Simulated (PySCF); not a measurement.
```xyz
11

C     1.3361    0.1358    0.2266
C     0.0032    0.2721   -0.2473
C    -0.7389   -1.0064   -0.5656
S    -0.9996    1.0741    1.2717
H     1.6212   -0.7341    0.7887
H     2.0131    0.9702    0.2187
H    -0.1320    1.0362   -1.0113
H    -0.6657   -1.7041    0.2654
H    -0.3031   -1.4671   -1.4507
H    -1.7891   -0.8022   -0.7584
H    -0.3396    2.2281    1.2362
```

Geometry: GFN2-xTB.

These are results of UKS B3LYP, pcH-1 on C H S, non-relativistic, mean-field spin-orbit, GIAO (PySCF 2.14.0, density-fitted response routines), not measurements.

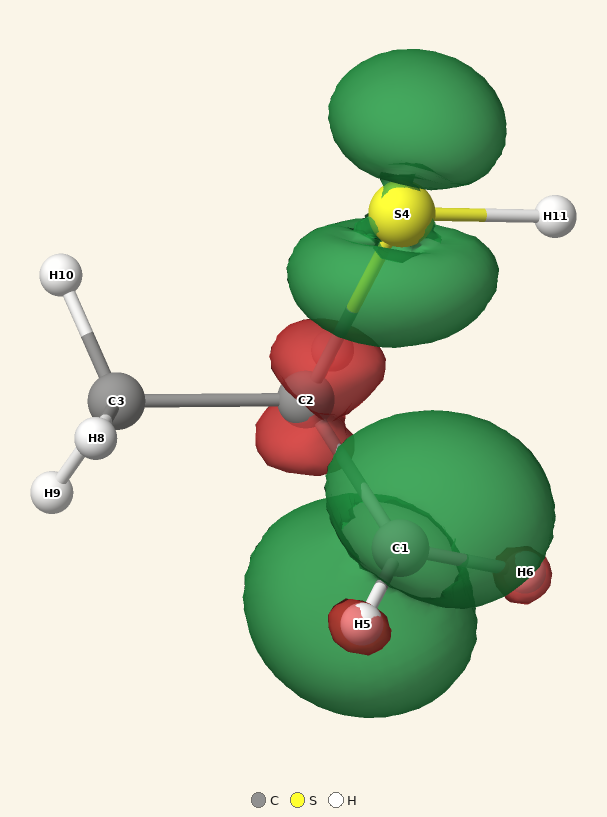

C$_{3}$H$_{7}$S (doublet). Isosurfaces of the spin density (α minus β) at +0.03 (green) and −0.03 e/Å³ (red), seen across its widest extent.

> Which atoms carry the spin?

The unpaired spin (1 electron) lies mostly on C1 (about 0.6) and S4 (about 0.2), in electrons by Hirshfeld's partition.

The PySCF run behind this (11 atoms in its input) took 54 s of wall time on one thread of Intel Xeon at 2.5 GHz, with a peak memory of 0.7 GiB. The host was shared, so the time is rough.
